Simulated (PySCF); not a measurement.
# C₅H₈FNO: runs on many settings

Aim: see how C₅H₈FNO (`[H]/N=C1/[C@@H](F)C[C@H]1OC`) answers to the choice of functional, basis, grid and SCF options.

The runs use PySCF 2.14.0, with density-fitted response routines of our own; the level of theory stands in each step. All values are computed, except where a source is named. Atoms are numbered from 0 throughout.

### 1 The starting structure

16 atoms, charge 0, multiplicity 1; geometry from: GFN2-xTB.

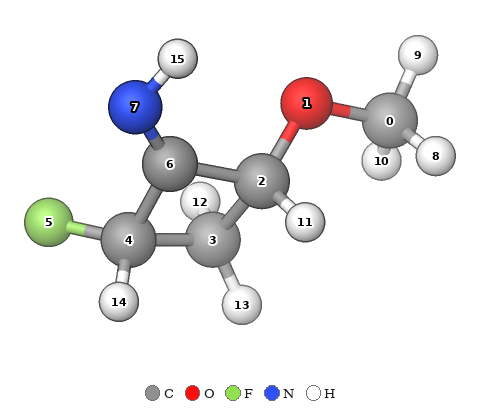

The starting geometry (carbon grey, oxygen red, fluorine green, nitrogen blue, hydrogen white), atoms numbered.

### 2 TDDFT and polarisability: PBE0/3-21G

The job: settings as JSON, then the geometry in Å.

```
{"job": {"kind": "uv", "xc": "PBE0", "basis": "3-21G", "nstates": 1, "ntriplets": 0, "tda": false}, "charge": 0, "multiplicity": 1}
C      2.316623     0.453792    -0.453047
O      0.969369     0.801690    -0.669975
C      0.097339     0.287888     0.290683
C     -0.296345    -1.211186     0.225387
C     -1.774531    -0.807838     0.356683
F     -2.638014    -1.409327    -0.513729
C     -1.374122     0.619010     0.046170
N     -2.038508     1.580738    -0.375197
H      2.666943     0.823834     0.518448
H      2.885691     0.926202    -1.250908
H      2.462279    -0.630960    -0.493411
H      0.414240     0.580764     1.304865
H     -0.099125    -1.625694    -0.761051
H      0.099886    -1.864471     0.998011
H     -2.195475    -0.934256     1.359821
H     -1.503851     2.418756    -0.594159
```

Method: TDDFT PBE0/3-21G, vertical, gas phase, core orbitals frozen in the response.

On the command line:

```console
> OMP_NUM_THREADS=1 python probes_run.py task.json out
```

This one command runs all jobs of the session in turn.

What it wrote:

```text
coarse grid: 13624 points
cycle   1  E = -422.1389858012  dE =  1.132e+00  |g| = 7.063e-01  |ddm| = 4.141e+00
cycle   2  E = -421.9912239323  dE =  1.478e-01  |g| = 1.145e+00  |ddm| = 2.220e+00
cycle   3  E = -422.2358112479  dE = -2.446e-01  |g| = 1.290e-01  |ddm| = 1.437e+00
cycle   4  E = -422.2390390443  dE = -3.228e-03  |g| = 5.681e-02  |ddm| = 1.850e-01
cycle   5  E = -422.2396873540  dE = -6.483e-04  |g| = 1.433e-02  |ddm| = 6.781e-02
cycle   6  E = -422.2397322351  dE = -4.488e-05  |g| = 1.880e-03  |ddm| = 1.802e-02
cycle   7  E = -422.2397329186  dE = -6.835e-07  |g| = 7.829e-04  |ddm| = 3.113e-03
final grid: 132824 points
cycle   8  E = -422.2856778404  dE = -2.966e-05  |g| = 9.664e-03  |ddm| = 2.128e-02
cycle   9  E = -422.2856646743  dE =  1.317e-05  |g| = 1.316e-02  |ddm| = 2.296e-02
cycle  10  E = -422.2856961788  dE = -3.150e-05  |g| = 1.011e-03  |ddm| = 1.400e-02
cycle  11  E = -422.2856963922  dE = -2.134e-07  |g| = 1.940e-04  |ddm| = 1.275e-03
cycle  12  E = -422.2856963956  dE = -3.469e-09  |g| = 1.491e-04  |ddm| = 3.184e-04
cycle  13  E = -422.2856964005  dE = -4.857e-09  |g| = 2.519e-05  |ddm| = 1.765e-04
cycle  14  E = -422.2856964006  dE = -1.155e-10  |g| = 5.361e-06  |ddm| = 3.520e-05
converged SCF energy = -422.2856964006

Static polarisability (au): isotropic 54.730, principal 42.332 59.385 62.473

Singlet excitations
state   eV       nm        f      main configurations
  1   4.7250    262.4   0.00476   H->L 0.99
```

It took 12 s on 1 thread of Arm Neoverse N1, shared host; peak memory 0.53 GiB.

Frontier orbitals and where they lie:

| orbital | eV | atoms |
| --- | --- | --- |
| HOMO−3 | -9.00 | O1 39 %, F5 14 %, C3 9 % |
| HOMO−2 | -8.74 | F5 27 %, N7 18 %, O1 13 % |
| HOMO−1 | -7.27 | O1 64 %, C3 10 %, H10 5 % |
| HOMO | -6.85 | N7 60 %, C2 13 %, C4 7 % |
| LUMO | -0.25 | N7 38 %, C6 34 %, C4 4 % |
| LUMO+1 | 3.27 | C0 24 %, H10 11 %, C2 11 % |
| LUMO+2 | 3.66 | H15 25 %, N7 14 %, C0 11 % |

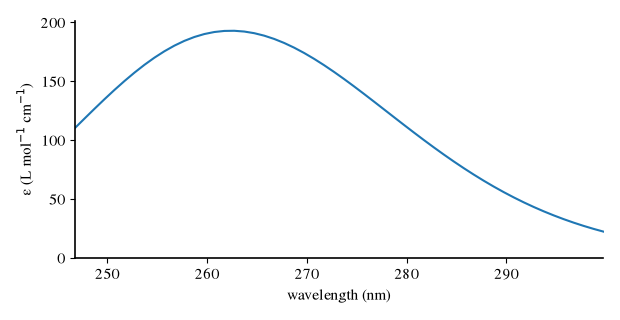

Absorption spectrum: each of the 1 states is a Gaussian band of 0.4 eV half-width at 1/e. Beyond the last state computed it falls off for lack of states.

Further results of this job:

```csv
property,computed
dipole moment (D),4.23
polarisability (Å³),8.11
HOMO–LUMO gap (eV),6.60
−ε(HOMO) (eV),6.85
```

### 3 Nuclear shieldings: PBE0/def2-SVP

Same as in step 2 but for these lines:

```diff
@@ -1,2 +1,2 @@
-{"job": {"kind": "uv", "xc": "PBE0", "basis": "3-21G", "nstates": 1, "ntriplets": 0, "tda": false}, "charge": 0, "multiplicity": 1}
+{"job": {"kind": "nmr", "xc": "PBE0", "basis": "def2-SVP", "pop": false, "scf": {"aux": "def2-universal-jkfit"}}, "charge": 0, "multiplicity": 1}
 C      2.316623     0.453792    -0.453047
```

Method: GIAO PBE0/def2-SVP NMR shielding, non-relativistic, gas phase.

What it wrote:

```text
final grid: 132824 points
cycle   1  E = -424.2045076064  dE =  1.179e+00  |g| = 7.406e-01  |ddm| = 4.330e+00
cycle   2  E = -424.0513362948  dE =  1.532e-01  |g| = 1.168e+00  |ddm| = 2.542e+00
cycle   3  E = -424.3058183305  dE = -2.545e-01  |g| = 1.440e-01  |ddm| = 1.629e+00
cycle   4  E = -424.3098773286  dE = -4.059e-03  |g| = 6.632e-02  |ddm| = 1.922e-01
cycle   5  E = -424.3107795409  dE = -9.022e-04  |g| = 1.677e-02  |ddm| = 7.826e-02
cycle   6  E = -424.3108373743  dE = -5.783e-05  |g| = 4.306e-03  |ddm| = 2.160e-02
cycle   7  E = -424.3108412429  dE = -3.869e-06  |g| = 7.956e-04  |ddm| = 4.895e-03
cycle   8  E = -424.3108413766  dE = -1.336e-07  |g| = 2.395e-04  |ddm| = 1.216e-03
cycle   9  E = -424.3108413877  dE = -1.111e-08  |g| = 8.977e-05  |ddm| = 4.007e-04
cycle  10  E = -424.3108413892  dE = -1.504e-09  |g| = 2.131e-05  |ddm| = 1.277e-04
cycle  11  E = -424.3108413892  dE = -8.379e-11  |g| = 7.715e-06  |ddm| = 4.148e-05
converged SCF energy = -424.3108413892

GIAO shielding tensors (ppm)
atom      isotropic    diamagn.    paramagn.     s11        s22        s33       span
  0 C      141.246     242.627    -101.381    111.016    120.566    192.155     81.139
  1 O      309.773     393.472     -83.699    279.940    305.396    343.983     64.043
  2 C      121.106     251.764    -130.658     87.404    115.610    160.304     72.900
  3 C      165.224     254.774     -89.550    146.313    168.343    181.016     34.703
  4 C      110.727     250.611    -139.884     68.950    107.400    155.830     86.880
  5 F      395.057     461.809     -66.753    369.874    395.519    419.777     49.903
  6 C       21.448     266.207    -244.759    -69.311     20.388    113.265    182.576
  7 N      -54.152     309.244    -363.396   -377.428    -50.818    265.790    643.218
  8 H       28.895      29.401      -0.506     25.380     26.519     34.785      9.405
  9 H       28.212      28.662      -0.450     24.346     25.825     34.466     10.120
 10 H       28.577      30.470      -1.893     24.461     27.176     34.094      9.633
 11 H       28.165      33.327      -5.162     24.489     28.838     31.168      6.679
 12 H       29.918      32.212      -2.294     27.226     29.328     33.201      5.974
 13 H       29.375      30.957      -1.583     25.735     28.288     34.100      8.366
 14 H       26.670      30.167      -3.497     22.838     27.831     29.341      6.502
 15 H       20.276      32.362     -12.086     10.481     23.660     26.686     16.205
```

Run time: 30 s. Hardware: 1 thread of Arm Neoverse N1, shared host; peak memory 0.75 GiB.

The references, computed at this level on geometries of the same kind, shield at (ppm): ¹H TMS 31.81, ¹³C TMS 196.2, ¹⁹F CFCl3 208.9, ¹⁵N NH3 272.0, ¹⁷O H2O 344.6. Their shielding less the atom's gives the shift. The references are single molecules in the gas phase, so shifts against H2O, NH3, PH3, H3PO4 or CFCl3 are not on the usual liquid scales and can be off by tens of ppm. Atoms listed in one row are averaged.

| atoms | environment | σ (ppm) | δ (ppm) |
| --- | --- | --- | --- |
| C6 | carbon bonded to 2 C, N | 21.4 | 174.7 |
| C4 | carbon bonded to 2 C, F, H | 110.7 | 85.4 |
| C2 | carbon bonded to 2 C, O, H | 121.1 | 75.1 |
| C0 | carbon bonded to O, 3 H | 141.2 | 54.9 |
| C3 | carbon bonded to 2 C, 2 H | 165.2 | 30.9 |
| H15 | hydrogen on a nitrogen bonded to C | 20.28 | 11.53 |
| H14 | hydrogen on a carbon bonded to 2 C, F | 26.67 | 5.14 |
| H11 | hydrogen on a carbon bonded to 2 C, O | 28.16 | 3.64 |
| H8, H9, H10 | hydrogen on a carbon bonded to O | 28.56 | 3.24 |
| H13 | hydrogen on a carbon bonded to 2 C | 29.37 | 2.43 |
| H12 | hydrogen on a carbon bonded to 2 C | 29.92 | 1.89 |
| O1 | oxygen bonded to 2 C | 309.8 | 34.8 |
| F5 | fluorine bonded to C | 395.1 | -186.2 |
| N7 | nitrogen bonded to C, H | -54.2 | 326.1 |

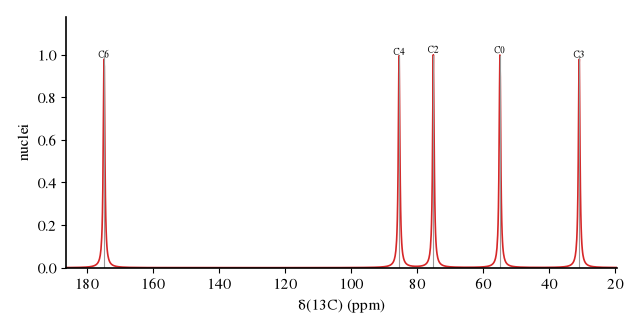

¹³C lines at the computed shifts, without couplings. Lines are broadened to a width of 0.58 ppm (Lorentzian).

Ring of atoms C2, C3, C4, C6: NICS(0) 1.2, NICS(1) -2.4, NICS(1)zz -0.1 ppm (means of both faces; NICS(1) differs between them: -0.8 and -4.1).

The two faces differ (NICS(1)zz 3.3 and -3.4 ppm, in the same order).

### 4 Spin-spin couplings: PBE0/6-311G**

Same as in step 3 but for these lines:

```diff
@@ -1,2 +1,2 @@
-{"job": {"kind": "nmr", "xc": "PBE0", "basis": "def2-SVP", "pop": false, "scf": {"aux": "def2-universal-jkfit"}}, "charge": 0, "multiplicity": 1}
+{"job": {"kind": "j", "xc": "PBE0", "basis": "6-311G**"}, "charge": 0, "multiplicity": 1}
 C      2.316623     0.453792    -0.453047
```

Method: PBE0/6-311G** indirect spin-spin coupling, non-relativistic, gas phase.

What it wrote:

```text
coarse grid: 13624 points
cycle   1  E = -424.6230861606  dE =  1.241e+00  |g| = 7.596e-01  |ddm| = 3.304e+00
cycle   2  E = -424.4691724325  dE =  1.539e-01  |g| = 1.207e+00  |ddm| = 1.782e+00
cycle   3  E = -424.7243270569  dE = -2.552e-01  |g| = 1.499e-01  |ddm| = 1.138e+00
cycle   4  E = -424.7284223881  dE = -4.095e-03  |g| = 7.292e-02  |ddm| = 1.499e-01
cycle   5  E = -424.7294814650  dE = -1.059e-03  |g| = 2.027e-02  |ddm| = 6.842e-02
cycle   6  E = -424.7295590701  dE = -7.761e-05  |g| = 4.786e-03  |ddm| = 1.947e-02
cycle   7  E = -424.7295634315  dE = -4.361e-06  |g| = 9.180e-04  |ddm| = 4.001e-03
final grid: 132824 points
cycle   8  E = -424.7335945292  dE = -5.002e-05  |g| = 1.228e-02  |ddm| = 3.434e-02
cycle   9  E = -424.7335667367  dE =  2.779e-05  |g| = 1.762e-02  |ddm| = 1.920e-02
cycle  10  E = -424.7336217987  dE = -5.506e-05  |g| = 1.579e-03  |ddm| = 1.208e-02
cycle  11  E = -424.7336222848  dE = -4.860e-07  |g| = 2.874e-04  |ddm| = 1.596e-03
cycle  12  E = -424.7336222926  dE = -7.864e-09  |g| = 2.143e-04  |ddm| = 3.500e-04
cycle  13  E = -424.7336223024  dE = -9.809e-09  |g| = 2.615e-05  |ddm| = 1.697e-04
cycle  14  E = -424.7336223025  dE = -1.245e-10  |g| = 1.130e-05  |ddm| = 3.172e-05
converged SCF energy = -424.7336223025

Indirect spin-spin couplings (Hz)
  i      j    bonds     total        FC       PSO       DSO        SD
  0 C    1 O    1     23.298    24.040    -0.625    -0.117         -
  0 C    2 C    2     -2.800    -2.486    -0.306    -0.008         -
  0 C    3 C    3      0.826     0.840    -0.018     0.003         -
  0 C    4 C    4      0.189     0.155     0.091    -0.057         -
  0 C    5 F    5      0.353     0.248     0.364    -0.210    -0.050
  0 C    6 C    3      4.582     4.566     0.085    -0.068         -
  0 C    7 N    4     -0.192    -0.177    -0.057     0.030     0.013
  0 C    8 H    1    124.986   123.854     0.326     0.807         -
  0 C    9 H    1    132.216   131.171     0.286     0.759         -
  0 C   10 H    1    126.836   125.709     0.308     0.819         -
  0 C   11 H    3      3.384     3.392    -0.048     0.040         -
  0 C   13 H    4     -0.215    -0.195     0.014    -0.034         -
  0 C   15 H    5      0.575     0.602     0.135    -0.162         -
  1 O    2 C    1     26.476    25.987     0.652    -0.163         -
  1 O    3 C    2     -0.187    -0.256     0.075    -0.006         -
  1 O    4 C    3     -4.861    -4.911     0.029     0.021         -
  1 O    5 F    4      1.972     0.716     1.219     0.092    -0.055
  1 O    6 C    2     -6.747    -6.910     0.199    -0.036         -
  1 O    7 N    3      0.530     0.742    -0.188    -0.001    -0.023
  1 O    8 H    2     -2.062    -1.518    -0.672     0.127         -
  1 O    9 H    2    -11.594   -10.880    -0.773     0.058         -
  1 O   10 H    2     -2.297    -1.757    -0.662     0.122         -
  1 O   11 H    2     -3.162    -2.772    -0.461     0.071         -
  1 O   12 H    3     -2.798    -2.767     0.064    -0.095         -
  1 O   13 H    3      0.006    -0.036    -0.114     0.156         -
  1 O   14 H    4      0.594     0.506    -0.107     0.195         -
  1 O   15 H    4      0.216     0.270     0.098    -0.152         -
  2 C    3 C    1     29.627    29.386    -0.052     0.294         -
  2 C    4 C    2     15.553    15.430    -0.001     0.124         -
  2 C    5 F    3     11.606    13.811    -1.895    -0.227    -0.083
  2 C    6 C    1     32.733    33.023    -0.640     0.350         -
  2 C    7 N    2      0.858     0.921     0.175     0.019    -0.256
  2 C    8 H    3      2.508     2.538    -0.121     0.092         -
  2 C    9 H    3     10.855    10.995     0.393    -0.533         -
  2 C   10 H    3      1.406     1.456    -0.127     0.077         -
  2 C   11 H    1    133.096   131.829    -0.100     1.366         -
  2 C   12 H    2     -6.595    -6.779     0.102     0.082         -
  2 C   13 H    2     -0.561    -0.562     0.026    -0.025         -
  2 C   14 H    3     -0.030    -0.065     0.108    -0.073         -
  2 C   15 H    3     12.050    12.142    -0.137     0.046         -
  3 C    4 C    1     32.090    32.072    -0.276     0.295         -
  3 C    5 F    2     14.260    11.013     1.276    -0.034     2.005
  3 C    6 C    2     -5.745    -5.701    -0.153     0.109         -
  3 C    7 N    3     -1.954    -2.033    -0.012     0.039     0.051
  3 C    8 H    4      0.427     0.447     0.080    -0.099         -
  3 C    9 H    4     -0.244    -0.192     0.224    -0.276         -
  3 C   11 H    2     -2.350    -2.383     0.039    -0.006         -
  3 C   12 H    1    127.913   126.227     0.605     1.082         -
  3 C   13 H    1    129.381   127.659     0.741     0.981         -
  3 C   14 H    2     -2.634    -2.618     0.069    -0.085         -
  3 C   15 H    4     -1.348    -1.271     0.303    -0.380         -
  4 C    5 F    1   -255.550  -290.861    17.726     0.939    16.646
  4 C    6 C    1     45.268    45.526    -0.611     0.353         -
  4 C    7 N    2     -9.074    -9.081     0.064     0.010    -0.067
  4 C   11 H    3     -0.532    -0.579     0.058    -0.010         -
  4 C   12 H    2     -7.345    -7.508     0.094     0.069         -
  4 C   13 H    2     -0.885    -0.853    -0.009    -0.023         -
  4 C   14 H    1    142.585   141.663    -0.414     1.336         -
  4 C   15 H    3     18.105    18.281     0.336    -0.512         -
  5 F    6 C    2      9.764    11.779    -2.945     0.062     0.869
  5 F    7 N    3      2.624     0.112     2.074     0.027     0.411
  5 F    9 H    6      0.292     0.337     0.772    -0.783    -0.034
  5 F   11 H    4     -2.235    -1.058     0.370    -1.528    -0.020
  5 F   12 H    3     19.592    18.809     1.005     0.429    -0.652
  5 F   13 H    3      5.000     4.439     1.775    -1.198    -0.016
  5 F   14 H    2     51.118    46.814     8.884    -0.880    -3.700
  5 F   15 H    4     -2.164    -1.912     0.747    -1.583     0.584
  6 C    7 N    1     -5.856   -11.517     7.767    -0.082    -2.024
  6 C    8 H    4     -0.249    -0.221     0.153    -0.182         -
  6 C   10 H    4     -0.370    -0.344     0.178    -0.204         -
  6 C   11 H    2     -4.503    -4.658     0.010     0.145         -
  6 C   12 H    3      0.728     0.807    -0.073    -0.006         -
  6 C   13 H    3     11.340    11.519     0.161    -0.340         -
  6 C   14 H    2     -3.997    -4.113     0.039     0.078         -
  6 C   15 H    2     -8.933    -5.797    -2.580    -0.556         -
  7 N   11 H    3     -1.111    -1.009    -0.128     0.120    -0.094
  7 N   13 H    4     -0.590    -0.746    -0.067     0.190     0.032
  7 N   14 H    3     -0.157    -0.261     0.027     0.102    -0.025
  7 N   15 H    1    -48.477   -47.745    -0.432    -0.283    -0.016
  8 H    9 H    2    -11.250   -10.930     2.232    -2.552         -
  8 H   10 H    2     -8.253    -8.008     2.071    -2.317         -
  8 H   11 H    4      0.568     0.288    -1.507     1.786         -
  8 H   12 H    5     -0.247    -0.078     0.777    -0.946         -
  9 H   10 H    2    -11.195   -10.892     2.206    -2.509         -
  9 H   11 H    4     -0.616    -0.288     1.414    -1.742         -
  9 H   14 H    6     -0.268    -0.080     1.002    -1.191         -
 10 H   11 H    4      0.552     0.661     0.330    -0.438         -
 10 H   12 H    5      0.153    -0.101    -1.337     1.591         -
 10 H   13 H    5      0.402     0.268    -0.791     0.925         -
 11 H   12 H    3      5.953     6.284     1.978    -2.309         -
 11 H   13 H    3      6.864     6.769    -0.280     0.375         -
 11 H   14 H    4      1.716     1.636    -0.107     0.187         -
 11 H   15 H    4     -2.040    -1.941     0.309    -0.408         -
 12 H   13 H    2    -12.310   -12.269     2.011    -2.053         -
 12 H   14 H    3      5.723     6.085     2.043    -2.406         -
 13 H   14 H    3      7.711     7.630    -0.134     0.215         -
 13 H   15 H    5     -0.481    -0.187     1.363    -1.657         -
 14 H   15 H    4     -2.901    -2.516     1.559    -1.944         -
```

Wall time 73 s (1 thread of Arm Neoverse N1, shared host); peak memory 0.85 GiB.

The basis is not made for couplings: without tight functions at the nuclei these values are rough.

A choice of the couplings up to four bonds, sorted by the number of bonds, with means over like pairs; isotopes 13C, 19F, 1H, 15N, 17O:

| pair | bonds | J (Hz) | Fermi contact (Hz) | dihedral (°) |
| --- | --- | --- | --- | --- |
| C4–F5 | 1 | -255.6 | -290.9 | – |
| C4–H14 | 1 | 142.6 | 141.7 | – |
| C2–H11 | 1 | 133.1 | 131.8 | – |
| C3–H13 | 1 | 129.4 | 127.7 | – |
| C0–H8 | 1 | 128.0 | 126.9 | – |
| C3–H12 | 1 | 127.9 | 126.2 | – |
| N7–H15 | 1 | -48.5 | -47.7 | – |
| C4–C6 | 1 | 45.3 | 45.5 | – |
| C2–C6 | 1 | 32.7 | 33.0 | – |
| F5–H14 | 2 | 51.1 | 46.8 | – |
| C2–C4 | 2 | 15.6 | 15.4 | – |
| C3–F5 | 2 | 14.3 | 11.0 | – |
| H12–H13 | 2 | -12.3 | -12.3 | – |
| H8–H9 | 2 | -10.2 | -9.9 | – |
| F5–C6 | 2 | 9.8 | 11.8 | – |
| C4–N7 | 2 | -9.1 | -9.1 | – |
| C6–H15 | 2 | -8.9 | -5.8 | – |
| C4–H12 | 2 | -7.3 | -7.5 | – |
| F5–H12 | 3 | 19.6 | 18.8 | 21 |
| C4–H15 | 3 | 18.1 | 18.3 | -174 |
| C2–H15 | 3 | 12.1 | 12.1 | -3 |
| C2–F5 | 3 | 11.6 | 13.8 | – |
| C6–H13 | 3 | 11.3 | 11.5 | – |
| H13–H14 | 3 | 7.7 | 7.6 | 19 |
| H11–H13 | 3 | 6.9 | 6.8 | -22 |
| H11–H12 | 3 | 6.0 | 6.3 | -150 |
| H12–H14 | 3 | 5.7 | 6.1 | 146 |
| H14–H15 | 4 | -2.9 | -2.5 | – |
| F5–H11 | 4 | -2.2 | -1.1 | – |
| F5–H15 | 4 | -2.2 | -1.9 | – |
| H11–H15 | 4 | -2.0 | -1.9 | – |
| O1–F5 | 4 | 2.0 | 0.7 | – |
| H11–H14 | 4 | 1.7 | 1.6 | – |
| C3–H15 | 4 | -1.3 | -1.3 | – |

The spin-dipole term was solved for some atoms only; pairs without it lack that part.

The response was solved for the nuclei of C, F, H, N alone, so couplings that need other nuclei can be missing.

Quadrupole couplings from the field gradients of the same density:

| atom | isotope | eQq/h (MHz) | η |
| --- | --- | --- | --- |
| O1 | 17O | -11.9 | 1.00 |
| N7 | 14N | -4.795 | 0.45 |

(Continued in part 2 of 2.)
